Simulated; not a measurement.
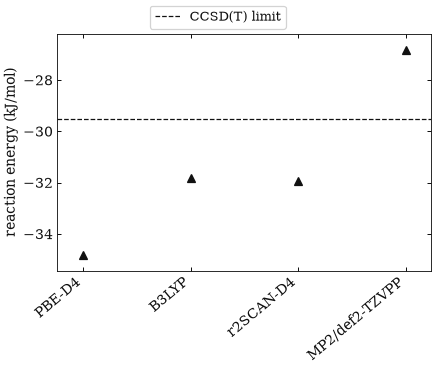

Electronic reaction energy of C₂H₄F₃GaO (FC(F)(F)C[O][GaH2]) + H₂S (S) → GaH₃S ([SH][GaH2]) + C₂H₃F₃O (OCC(F)(F)F) (SMILES in brackets) at several levels (functionals in def2-TZVPP unless a basis is named), isolated molecules at PBE0-D4 triple-zeta geometries, minima by their frequencies, no zero-point or thermal terms. The line is frozen-core CCSD(T) at the basis limit (MP2 extrapolated from triple and quadruple zeta, plus CCSD(T) less MP2 in a smaller set). No dispersion term is added to B3LYP. The distance of MP2/def2-TZVPP to the limit includes basis error. The limit lies 4.0 kJ/mol from CCSD(T)/def2-TZVPP, so the line itself is uncertain by a part of that.

Which level comes closest to the line (CCSD(T) limit), and which misses most?

Closest B3LYP (−31.8 kJ/mol), against −29.5 kJ/mol; farthest PBE-D4 (−34.8 kJ/mol).

What range do the values span, the line included?

From −34.8 kJ/mol (PBE-D4) to −26.8 kJ/mol (MP2/def2-TZVPP).

Caveats: no scalar relativity up to krypton; outer-core shells are correlated without core-valence functions, which makes the correlated values less sure; one conformer of each flexible molecule.
